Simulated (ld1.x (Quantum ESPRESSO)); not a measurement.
# Pt: an input that ld1.x accepts and what odd changes do to it

A potential is built and tested first. Its input is then changed in one place at a time, on purpose and often against sense, to learn how the program reacts.

The numbers are computed with ld1.x (Quantum ESPRESSO) 7.5 (PBE, fully relativistic, spin-unpolarised reference atom).

11 further runs of the same task are left out: 6 that didn't finish, 5 set aside as unsound or not needed.

### 1 Settings

Typed settings, in words:

- element: platinum (Pt, Z = 78)
- type: norm-conserving Troullier–Martins (Kleinman–Bylander form)
- frozen core: [Xe] 4f14
- valence charge: 10
- reference configuration: 5d10 6s0 6p0
- partial waves: 6s (bound, empty): rc 1.80 bohr; 5d (bound): rc 2.25 bohr; 6p (bound, empty): rc 4.20 bohr
- local potential: the p channel
- core correction: a·sin(br)/r model core inside 1.70 bohr

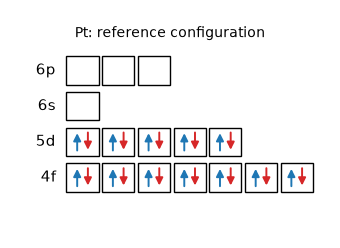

The outer shells as boxes. The arrows follow Hund's rule for the drawing; the calculation itself is spin-unpolarised.

The nodes and maxima of the atom's own shells, from an earlier all-electron run, set the scale for the radii.

All-electron outer shells of the reference configuration (PBE, scalar-relativistic, ld1.x):

| shell | level (eV) | outermost node (bohr) | outermost maximum (bohr) |
| --- | --- | --- | --- |
| 4f | -67.59 | – | 0.38 |
| 5p | -53.73 | 0.53 | 0.98 |
| 6s | -4.89 | 1.15 | 2.44 |
| 5d | -4.46 | 0.57 | 1.28 |
| 6p | -0.56 | 1.37 | 4.03 |

### 2 The unchanged input

Pt.in

```
 &input
   title='Pt', zed=78., rel=2, dft='PBE', iswitch=3,
   config='[Xe] 4f14 5d10 6s0 6p0', rel_dist='average',
   nld=5, rlderiv=4.55, eminld=-2.0, emaxld=5.0, deld=0.02
 /
 &inputp
   pseudotype=2, tm=.true., lloc=1,
   nlcc=.true., rcore=1.70,
   file_pseudopw='Pt.UPF', file_wfcaegen='ae.wfc', file_wfcncgen='nc.wfc', file_beta='beta', file_chi='chi'
 /
3
6S  1  0   0.00   0.00  1.80  1.80  0.0
5D  3  2  10.00   0.00  2.25  2.25  0.0
6P  2  1   0.00   0.00  4.20  4.20  0.0
 &test
   configts(1)='5d10 6s0 6p0'
 /
```

Launch:

```sh
$ ld1.x < Pt.in > Pt.out
```

Output in Pt.out (without the banner and most projector matrices):

```text
     Program LD1 v.7.5
 state nlj           5           2   1.5000000000000000       not converged
 state nlj           5           2   2.5000000000000000       not converged
 state nlj           6           1  0.50000000000000000       not converged
 state nlj           6           1   1.5000000000000000       not converged
 state nlj           5           0  0.50000000000000000       not converged
 state nlj           5           1  0.50000000000000000       not converged
 state nlj           5           1   1.5000000000000000       not converged
 state nlj           4           3   2.5000000000000000       not converged
 state nlj           4           3   3.5000000000000000       not converged
 state nlj           5           2   1.5000000000000000       not converged
 state nlj           5           2   2.5000000000000000       not converged
 state nlj           6           0  0.50000000000000000       not converged
 state nlj           6           1  0.50000000000000000       not converged
 state nlj           6           1   1.5000000000000000       not converged
     --------------------------- All-electron run ----------------------------

     Pt
     dirac relativistic calculation

     atomic number is 78.00
     dft =PBE   lsd =0 sic =0 latt =0  beta=0.20 tr2=1.0E-14
     Exchange-correlation= PBE
                           (   1   4   3   4   0   0   0)
     mesh =1277 r(mesh) =  98.81913 a.u. xmin = -7.00 dx = 0.01250
     1 Ry =  13.60569312 eV, c = 137.03599908

     n l j   nl                  e(Ry)          e(Ha)          e(eV)
     Spin orbit split results
     1 0 0.5 1S 1( 2.00)     -5755.8463     -2877.9232    -78312.2789
     2 0 0.5 2S 1( 2.00)     -1010.1859      -505.0929    -13744.2790
     2 1 0.5 2P 1( 2.00)      -968.0448      -484.0224    -13170.9202
     2 1 1.5 2P 1( 4.00)      -840.9478      -420.4739    -11441.6771
     3 0 0.5 3S 1( 2.00)      -237.1220      -118.5610     -3226.2085
     3 1 0.5 3P 1( 2.00)      -218.2403      -109.1201     -2969.3104
     3 1 1.5 3P 1( 4.00)      -190.3010       -95.1505     -2589.1766
     4 0 0.5 4S 1( 2.00)       -50.8103       -25.4051      -691.3087
     4 1 0.5 4P 1( 2.00)       -42.8043       -21.4021      -582.3820
     4 1 1.5 4P 1( 4.00)       -36.1507       -18.0753      -491.8553
     3 2 1.5 3D 1( 4.00)      -158.9264       -79.4632     -2162.3035
     3 2 2.5 3D 1( 6.00)      -152.9058       -76.4529     -2080.3899
     5 0 0.5 5S 1( 2.00)        -7.2893        -3.6447       -99.1762
     5 1 0.5 5P 1( 2.00)        -4.7452        -2.3726       -64.5619
     5 1 1.5 5P 1( 4.00)        -3.6554        -1.8277       -49.7338
     4 2 1.5 4D 1( 4.00)       -23.0563       -11.5282      -313.6971
     4 2 2.5 4D 1( 6.00)       -21.8192       -10.9096      -296.8655
     4 3 2.5 4F 1( 6.00)        -5.0966        -2.5483       -69.3426
     4 3 3.5 4F 1( 8.00)        -4.8428        -2.4214       -65.8894
     5 2 1.5 5D 1( 4.00)        -0.3869        -0.1934        -5.2640
     5 2 2.5 5D 1( 6.00)        -0.2954        -0.1477        -4.0187
     6 0 0.5 6S 1( 0.00)        -0.3613        -0.1806        -4.9157
     6 1 0.5 6P 1( 0.00)        -0.0628        -0.0314        -0.8541
     6 1 1.5 6P 1( 0.00)        -0.0355        -0.0178        -0.4835
     Averaged results
     1 0     1S 1( 2.00)     -5755.8463     -2877.9232    -78312.2789
     2 0     2S 1( 2.00)     -1010.1859      -505.0929    -13744.2790
     2 1     2P 1( 6.00)      -883.3134      -441.6567    -12018.0915
     3 0     3S 1( 2.00)      -237.1220      -118.5610     -3226.2085
     3 1     3P 1( 6.00)      -199.6141       -99.8070     -2715.8879
     4 0     4S 1( 2.00)       -50.8103       -25.4051      -691.3087
     4 1     4P 1( 6.00)       -38.3686       -19.1843      -522.0309
     3 2     3D 1(10.00)      -155.3141       -77.6570     -2113.1553
     5 0     5S 1( 2.00)        -7.2893        -3.6447       -99.1762
     5 1     5P 1( 6.00)        -4.0187        -2.0093       -54.6765
     4 2     4D 1(10.00)       -22.3141       -11.1570      -303.5982
     4 3     4F 1(14.00)        -4.9516        -2.4758       -67.3694
     5 2     5D 1(10.00)        -0.3320        -0.1660        -4.5168
     6 0     6S 1( 0.00)        -0.3613        -0.1806        -4.9157
     6 1     6P 1( 0.00)        -0.0446        -0.0223        -0.6070

     final scf error:  3.8E-15 reached in  35 iterations

     Etot =  -36893.532746 Ry,  -18446.766373 Ha, -501962.084770 eV

     Ekin =   42227.343630 Ry,   21113.671815 Ha,  574532.278823 eV
     Encl =  -92796.935766 Ry,  -46398.467883 Ha,-1262566.630787 eV
     Eh   =   14390.761329 Ry,    7195.380664 Ha,  195796.282445 eV
     Exc  =    -714.701939 Ry,    -357.350969 Ha,   -9724.015250 eV

     normalization and overlap integrals

     s(1S/1S) =  1.000000  <r> =   0.0171  <r2> =    0.0004  r(max) =   0.0106
     s(2S/2S) =  1.000000  <r> =   0.0717  <r2> =    0.0061  r(max) =   0.0612
     s(2P/2P) =  1.000000  <r> =   0.0591  <r2> =    0.0044  r(max) =   0.0459
     s(2P/2P) =  1.000000  <r> =   0.0675  <r2> =    0.0055  r(max) =   0.0526
     s(3S/3S) =  1.000000  <r> =   0.1865  <r2> =    0.0399  r(max) =   0.1726
     s(3P/3P) =  1.000000  <r> =   0.1768  <r2> =    0.0365  r(max) =   0.1622
     s(3P/3P) =  1.000000  <r> =   0.1923  <r2> =    0.0429  r(max) =   0.1770
     s(4S/4S) =  1.000000  <r> =   0.4149  <r2> =    0.1945  r(max) =   0.3890
     s(4P/4P) =  1.000000  <r> =   0.4179  <r2> =    0.1989  r(max) =   0.3890
     s(4P/4P) =  1.000000  <r> =   0.4517  <r2> =    0.2321  r(max) =   0.4193
     s(3D/3D) =  1.000000  <r> =   0.1676  <r2> =    0.0330  r(max) =   0.1378
     s(3D/3D) =  1.000000  <r> =   0.1723  <r2> =    0.0347  r(max) =   0.1413
     s(5S/5S) =  1.000000  <r> =   0.9546  <r2> =    1.0237  r(max) =   0.8657
     s(5P/5P) =  1.000000  <r> =   1.0377  <r2> =    1.2195  r(max) =   0.9215
     s(5P/5P) =  1.000000  <r> =   1.1401  <r2> =    1.4748  r(max) =   1.0058
     s(4D/4D) =  1.000000  <r> =   0.4617  <r2> =    0.2467  r(max) =   0.4141
     s(4D/4D) =  1.000000  <r> =   0.4729  <r2> =    0.2586  r(max) =   0.4246
     s(4F/4F) =  1.000000  <r> =   0.5127  <r2> =    0.3204  r(max) =   0.3842
     s(4F/4F) =  1.000000  <r> =   0.5200  <r2> =    0.3299  r(max) =   0.3890
     s(5D/5D) =  1.000000  <r> =   1.7091  <r2> =    3.5952  r(max) =   1.2439
     s(5D/5D) =  1.000000  <r> =   1.8200  <r2> =    4.1331  r(max) =   1.2915
     s(6S/6S) =  1.000000  <r> =   3.0440  <r2> =   10.7560  r(max) =   2.4432
     s(6P/6P) =  1.000000  <r> =   4.9129  <r2> =   29.5035  r(max) =   3.5106
     s(6P/6P) =  1.000000  <r> =   5.8776  <r2> =   42.6468  r(max) =   4.2346

     ------------------------ End of All-electron run ------------------------

     --------------------- Generating NC pseudopotential ---------------------

      Generating local pot.: lloc=1, j= 0.50, matching radius rcloc =   4.2000

      Generating local pot.: lloc=1, j= 1.50, matching radius rcloc =   4.2000

      Computing core charge for nlcc:

       r > 1.70 : true rho core
       r < 1.70 : rho core = a sin(br)/r    a=   2.79  b=   1.61

      Integrated core pseudo-charge :   3.64

     Fully relativistic calculation: |psi|^2

     Wfc 6S LC norm =  0.99994894 SC norm =  0.00005064 missing  0.00000042

     Wfc 5D LC norm =  0.99981286 SC norm =  0.00018714 missing  0.00000001

     Wfc 5D LC norm =  0.99983162 SC norm =  0.00016824 missing  0.00000014

      Wfc   6S  rcut= 1.810  Using Troullier-Martins method

      Wfc   5D  rcut= 2.267  Using Troullier-Martins method

      Wfc   5D  rcut= 2.267  Using Troullier-Martins method

     ------------------- End of pseudopotential generation -------------------

 state nlj           5           2   1.5000000000000000       not converged
 state nlj           5           2   2.5000000000000000       not converged
 state nlj           6           1  0.50000000000000000       not converged
 state nlj           6           1   1.5000000000000000       not converged
 state nlj           5           0  0.50000000000000000       not converged
 state nlj           5           1  0.50000000000000000       not converged
 state nlj           5           1   1.5000000000000000       not converged
 state nlj           4           3   2.5000000000000000       not converged
 state nlj           4           3   3.5000000000000000       not converged
 state nlj           5           2   1.5000000000000000       not converged
 state nlj           5           2   2.5000000000000000       not converged
 state nlj           6           0  0.50000000000000000       not converged
 state nlj           6           1  0.50000000000000000       not converged
 state nlj           6           1   1.5000000000000000       not converged
     [... the all-electron block is printed once more ...]


     Computing logarithmic derivative in   4.53607
     Computing logarithmic derivative in   4.53607
     Computing the partial wave expansion
     R is outside the sphere for l=    0 j= 0.50
       no projector for channel:   1
       no projector for channel:   1
     R is outside the sphere for l=    2 j= 1.50
     R is outside the sphere for l=    2 j= 2.50

     ---------------------- Testing the pseudopotential ----------------------

     Pt
     dirac relativistic calculation

     atomic number is 78.00   valence charge is 10.00
     dft =PBE   lsd =0 sic =0 latt =0  beta=0.20 tr2=1.0E-14
     mesh =1277 r(mesh) =  98.81913 xmin = -7.00 dx = 0.01250

     n l  j  nl             e AE (Ry)       e PS (Ry)    De AE-PS (Ry)
     3 2 1.5 5D   1( 4.00)       -0.38690       -0.38690       -0.00000
     3 2 2.5 5D   1( 6.00)       -0.29537       -0.29537        0.00000
     1 0 0.5 6S   1( 0.00)       -0.36129       -0.36129       -0.00000
     2 1 0.5 6P   1( 0.00)       -0.06278       -0.04279       -0.01999  !
     2 1 1.5 6P   1( 0.00)       -0.03553       -0.04279        0.00725  !

     eps = 1.6E-15  iter =  9

     Etot =  -36893.532746 Ry,  -18446.766373 Ha, -501962.084770 eV
     Etotps =   -56.360846 Ry,     -28.180423 Ha,    -766.828379 eV

     Ekin =      42.024948 Ry,      21.012474 Ha,     571.778547 eV
     Encl =     -95.909112 Ry,     -47.954556 Ha,   -1304.909951 eV
     Ehrt =      51.508862 Ry,      25.754431 Ha,     700.813774 eV
     Ecxc =     -14.398605 Ry,      -7.199303 Ha,    -195.903006 eV
     (Ecc =      -3.312571 Ry,      -1.656286 Ha,     -45.069829 eV)
     Epseu=     -39.586939 Ry,     -19.793469 Ha,    -538.607742 eV

     ---------------------- End of pseudopotential test ----------------------
```

It took 3.2 s on 1 thread, shared host. (Generation and the later configuration tests together.)

### 3 Configuration tests

Pt.test.in

```
 &input
   title='Pt', zed=78., rel=2, dft='PBE', iswitch=2,
   config='[Xe] 4f14 5d10 6s0 6p0', rel_dist='average'
 /
 &test
   file_pseudo='Pt.UPF', nconf=8,
   configts(1)='5d10 6s0 6p0',
   configts(2)='5d9 6s1 6p0',
   configts(3)='5d9 6s0 6p0',
   configts(4)='5d8 6s0 6p0',
   configts(5)='5d6 6s0 6p0',
   configts(6)='5d9.5 6s0.5 6p0',
   configts(7)='5d9 6s0.5 6p0',
   configts(8)='5d7 6s0 6p0'
 /
```

Launch:

```sh
$ ld1.x < Pt.test.in > Pt.test.out
```

Pt.test.out, the pseudopotential blocks, each with the warnings that came before it:

```text
     ---------------------- Testing the pseudopotential ----------------------

     Pt
     dirac relativistic calculation

     atomic number is 78.00   valence charge is 10.00
     dft =PBE   lsd =0 sic =0 latt =0  beta=0.20 tr2=1.0E-14
     mesh =1277 r(mesh) =  98.81913 xmin = -7.00 dx = 0.01250

     n l  j  nl             e AE (Ry)       e PS (Ry)    De AE-PS (Ry)
     3 2 1.5 5D   1( 4.00)       -0.38690       -0.38690       -0.00000
     3 2 2.5 5D   1( 6.00)       -0.29537       -0.29537        0.00000
     1 0 0.5 6S   1( 0.00)       -0.36129       -0.36129       -0.00000
     2 1 0.5 6P   1( 0.00)       -0.06278       -0.04279       -0.01999  !
     2 1 1.5 6P   1( 0.00)       -0.03553       -0.04279        0.00725  !

     eps = 1.5E-15  iter =  9

     Etot =  -36893.532746 Ry,  -18446.766373 Ha, -501962.084769 eV
     Etotps =   -56.360846 Ry,     -28.180423 Ha,    -766.828379 eV

     Ekin =      42.024948 Ry,      21.012474 Ha,     571.778547 eV
     Encl =     -95.909112 Ry,     -47.954556 Ha,   -1304.909951 eV
     Ehrt =      51.508862 Ry,      25.754431 Ha,     700.813773 eV
     Ecxc =     -14.398605 Ry,      -7.199303 Ha,    -195.903006 eV
     (Ecc =      -3.312571 Ry,      -1.656286 Ha,     -45.069829 eV)
     Epseu=     -39.586939 Ry,     -19.793469 Ha,    -538.607742 eV

     ---------------------- End of pseudopotential test ----------------------

     Warning: n=3, l=2 expected 0 nodes, found 1
     ---------------------- Testing the pseudopotential ----------------------

     Pt
     [...]
     n l  j  nl             e AE (Ry)       e PS (Ry)    De AE-PS (Ry)
     3 2 1.5 5D   1( 3.60)       -0.51273       -0.51960        0.00687  !
     3 2 2.5 5D   1( 5.40)       -0.41513       -0.42117        0.00604  !
     1 0 0.5 6S   1( 1.00)       -0.41712       -0.41680       -0.00032
     2 1 0.5 6P   1( 0.00)       -0.08921       -0.06217       -0.02704  !
     2 1 1.5 6P   1( 0.00)       -0.05396       -0.06217        0.00821  !

     eps = 7.5E-15  iter = 11

     Etot =  -36893.529861 Ry,  -18446.764931 Ha, -501962.045516 eV
     Etotps =   -56.354319 Ry,     -28.177160 Ha,    -766.739573 eV
     dEtot_ae =       0.002885 Ry
     dEtot_ps =       0.006527 Ry,   Delta E=      -0.003642 Ry

     [...]
     ---------------------- End of pseudopotential test ----------------------

     ---------------------- Testing the pseudopotential ----------------------

     Pt
     [...]
     n l  j  nl             e AE (Ry)       e PS (Ry)    De AE-PS (Ry)
     3 2 1.5 5D   1( 3.60)       -1.11359       -1.12861        0.01502  !
     3 2 2.5 5D   1( 5.40)       -1.01283       -1.02672        0.01390  !
     1 0 0.5 6S   1( 0.00)       -0.94733       -0.95380        0.00648  !
     2 1 0.5 6P   1( 0.00)       -0.54153       -0.49622       -0.04531  !
     2 1 1.5 6P   1( 0.00)       -0.47186       -0.49622        0.02436  !

     eps = 9.0E-15  iter =  8

     Etot =  -36892.852916 Ry,  -18446.426458 Ha, -501952.835210 eV
     Etotps =   -55.675041 Ry,     -27.837520 Ha,    -757.497518 eV
     dEtot_ae =       0.679830 Ry
     dEtot_ps =       0.685806 Ry,   Delta E=      -0.005976 Ry

     [...]
     ---------------------- End of pseudopotential test ----------------------

     ---------------------- Testing the pseudopotential ----------------------

     Pt
     [...]
     n l  j  nl             e AE (Ry)       e PS (Ry)    De AE-PS (Ry)
     3 2 1.5 5D   1( 3.20)       -1.96845       -2.00998        0.04153  !
     3 2 2.5 5D   1( 4.80)       -1.85787       -1.89671        0.03884  !
     1 0 0.5 6S   1( 0.00)       -1.62654       -1.66224        0.03570  !
     2 1 0.5 6P   1( 0.00)       -1.13454       -1.08170       -0.05284  !
     2 1 1.5 6P   1( 0.00)       -1.02595       -1.08170        0.05576  !

     eps = 1.9E-15  iter = 10

     Etot =  -36891.384325 Ry,  -18445.692162 Ha, -501932.854004 eV
     Etotps =   -54.179953 Ry,     -27.089977 Ha,    -737.155815 eV
     dEtot_ae =       2.148422 Ry
     dEtot_ps =       2.180893 Ry,   Delta E=      -0.032472 Ry

     [...]
     ---------------------- End of pseudopotential test ----------------------

     Warning: n=1, l=0 expected 0 nodes, found 1
     ---------------------- Testing the pseudopotential ----------------------

     Pt
     [...]
     n l  j  nl             e AE (Ry)       e PS (Ry)    De AE-PS (Ry)
     3 2 1.5 5D   1( 2.40)       -3.95102       -4.05227        0.10125  !
     3 2 2.5 5D   1( 3.60)       -3.81972       -3.91473        0.09501  !
     1 0 0.5 6S   1( 0.00)       -3.18770       -3.44087        0.25317  !
     2 1 0.5 6P   1( 0.00)       -2.54729       -2.54854        0.00125
     2 1 1.5 6P   1( 0.00)       -2.36232       -2.54854        0.18621  !

     eps = 9.5E-15  iter = 13

     Etot =  -36885.662771 Ry,  -18442.831385 Ha, -501855.008294 eV
     Etotps =   -48.319709 Ry,     -24.159854 Ha,    -657.423127 eV
     dEtot_ae =       7.869976 Ry
     dEtot_ps =       8.041138 Ry,   Delta E=      -0.171162 Ry

     [...]
     ---------------------- End of pseudopotential test ----------------------

     ---------------------- Testing the pseudopotential ----------------------

     Pt
     [...]
     n l  j  nl             e AE (Ry)       e PS (Ry)    De AE-PS (Ry)
     3 2 1.5 5D   1( 3.80)       -0.44740       -0.45118        0.00377
     3 2 2.5 5D   1( 5.70)       -0.35288       -0.35621        0.00333
     1 0 0.5 6S   1( 0.50)       -0.38830       -0.38803       -0.00027
     2 1 0.5 6P   1( 0.00)       -0.07541       -0.05202       -0.02339  !
     2 1 1.5 6P   1( 0.00)       -0.04434       -0.05202        0.00768  !

     eps = 9.5E-15  iter = 15

     Etot =  -36893.539594 Ry,  -18446.769797 Ha, -501962.177931 eV
     Etotps =   -56.366736 Ry,     -28.183368 Ha,    -766.908515 eV
     dEtot_ae =      -0.006847 Ry
     dEtot_ps =      -0.005890 Ry,   Delta E=      -0.000957 Ry

     [...]
     ---------------------- End of pseudopotential test ----------------------

     ---------------------- Testing the pseudopotential ----------------------

     Pt
     [...]
     n l  j  nl             e AE (Ry)       e PS (Ry)    De AE-PS (Ry)
     3 2 1.5 5D   1( 3.60)       -0.80288       -0.81229        0.00942  !
     3 2 2.5 5D   1( 5.40)       -0.70380       -0.71231        0.00851  !
     1 0 0.5 6S   1( 0.50)       -0.67431       -0.67629        0.00198
     2 1 0.5 6P   1( 0.00)       -0.30443       -0.26629       -0.03814  !
     2 1 1.5 6P   1( 0.00)       -0.25089       -0.26629        0.01540  !

     eps = 9.3E-15  iter =  9

     Etot =  -36893.257721 Ry,  -18446.628861 Ha, -501958.342863 eV
     Etotps =   -56.081846 Ry,     -28.040923 Ha,    -763.032383 eV
     dEtot_ae =       0.275025 Ry
     dEtot_ps =       0.279001 Ry,   Delta E=      -0.003976 Ry

     [...]
     ---------------------- End of pseudopotential test ----------------------

     ---------------------- Testing the pseudopotential ----------------------

     Pt
     [...]
     n l  j  nl             e AE (Ry)       e PS (Ry)    De AE-PS (Ry)
     3 2 1.5 5D   1( 2.80)       -2.92008       -2.99243        0.07234  !
     3 2 2.5 5D   1( 4.20)       -2.79930       -2.86719        0.06789  !
     1 0 0.5 6S   1( 0.00)       -2.37723       -2.48683        0.10960  !
     2 1 0.5 6P   1( 0.00)       -1.80805       -1.76945       -0.03859  !
     2 1 1.5 6P   1( 0.00)       -1.66112       -1.76945        0.10834  !

     eps = 6.1E-15  iter = 11

     Etot =  -36889.016654 Ry,  -18444.508327 Ha, -501900.640210 eV
     Etotps =   -51.757559 Ry,     -25.878779 Ha,    -704.197458 eV
     dEtot_ae =       4.516092 Ry
     dEtot_ps =       4.603288 Ry,   Delta E=      -0.087196 Ry

     [...]
     ---------------------- End of pseudopotential test ----------------------
```

Excitation and ionisation energies from 5d10 6s0 6p0, with the error of the potential. A star marks tests that logged a warning.

| valence configuration | charge | ΔE all-electron (eV) | error AE − PS (meV) |
| --- | --- | --- | --- |
| 5d9 6s1 6p0 * | 0 | 0.039 | -50 |
| 5d9 6s0 6p0 | +1 | 9.250 | -81 |
| 5d8 6s0 6p0 | +2 | 29.231 | -442 |
| 5d6 6s0 6p0 * | +4 | 107.076 | -2329 |
| 5d9.5 6s0.5 6p0 | 0 | -0.093 | -13 |
| 5d9 6s0.5 6p0 | +0.5 | 3.742 | -54 |
| 5d7 6s0 6p0 | +3 | 61.445 | -1186 |

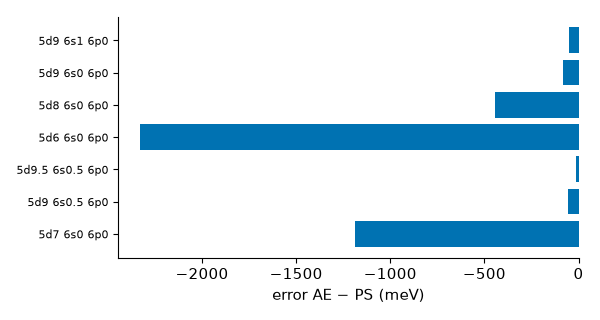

Error of the potential in each test configuration.

[end of part 1 of 2]
